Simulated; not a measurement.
# alpha-Ga2Se3 ferroelectric layer bilayer, AB: dipole of the cell against applied field, fitted and tested on a withheld row

System: alpha-Ga2Se3 ferroelectric layer bilayer, AB, 6 Se and 4 Ga in the cell. Cell as run: a = 3.791, b = 3.791, c = 33.805 Å, angles 90.0, 90.0, 120.0°, 10 atoms. From the study “Alpha-Ga2Se3 ferroelectric layer bilayer (AB) in a perpendicular field”.

Method: plane-wave DFT, PBE-D3(BJ), built-in PAW; response to a field along the normal, atoms held. The program's warnings: xc potential rough in thin density. Semilocal functionals give gaps that are too small, and excitons are not included. Spin-orbit coupling is left out.

The table, with one value held back:

```
applied field (V/Å)  dipole of the cell (e·Å)
               -0.1                   -0.2643
                  0                         ?
                0.1                   -0.0247
                0.2                    0.0964
                0.3                    0.2176
```

Q: What dipole of the cell should the row at applied field = 0 V/Å hold? Fit a suitable law to the other rows.

**Law.** In a weak field the induced dipole is proportional to the field, so the points should lie on a straight line whose intercept is the permanent dipole. In symbols, p = c0 + c1 F, with dipole of the cell in e·Å.

**Fit.** Least squares on 4 rows: the means are 0.125 for F and 0.00625 for the value; the sums about the means are Sxx = 0.0875 and Sxy = 0.105395. So c1 = Sxy/Sxx = 1.20451 and c0 = 0.00625 − c1 × 0.125 = -0.144314.

```csv
applied field (V/Å),computed,fit,computed − fit
-0.1,-0.2643,-0.26477,0.00047
0.1,-0.0247,-0.02386,-0.00084
0.2,0.0964,0.09659,-0.00019
0.3,0.2176,0.21704,0.00056
```

The slope, 1.2 e Å²/V, is the response of the cell; times 14.40 eV Å it is a polarisability volume α of 17.3 Å³. Over the cell's area of 12.45 Å², 4πα/A = 17.5 Å, which in a slab model is d (1 − 1/ε).

**Prediction.** At applied field = 0 V/Å the law predicts -0.14431 e·Å. The computed value is -0.1453 e·Å, 0.00099 below the prediction (0.7 % of it). The row lies between fitted rows, so this is an interpolation. The miss is 1.8 times the rms residual of the fit, 0.00056.

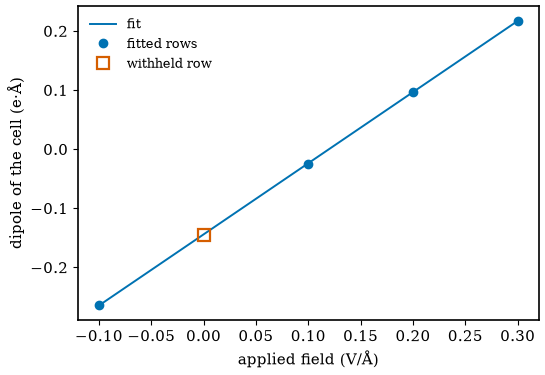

The rows, the fitted law and the withheld row.

Wall times in the study that this comes from, which may hold more runs than are used here (PBE-D3(BJ), Ga2Se3, 10 atoms, k-mesh 12×12×1, cutoff 420 eV), all on 4 threads of Intel Xeon at 2.50GHz (Skylake/Cascade Lake), shared host:

| run | runs | wall time |
| --- | --- | --- |
| SCF, bands and DOS | 1 | 99 s |
| SCF and bands | 4 | 92 s to 1.7 min each |

[Logs are printed without paths, hosts, clocks, repeated set-up lines and the standing remarks that a program may print on its own settings, such as how far it seeks lower states.]

[Hosts, paths, dates, database ids (printed as entryN), source tags and the programs' standing remarks are cut or masked in the printed files.]

[Maps of the electrostatic potential energy from the program leave out the sawtooth potential of an applied field or a dipole correction, so their vacuum need not be flat; planar profiles and work functions include it.]
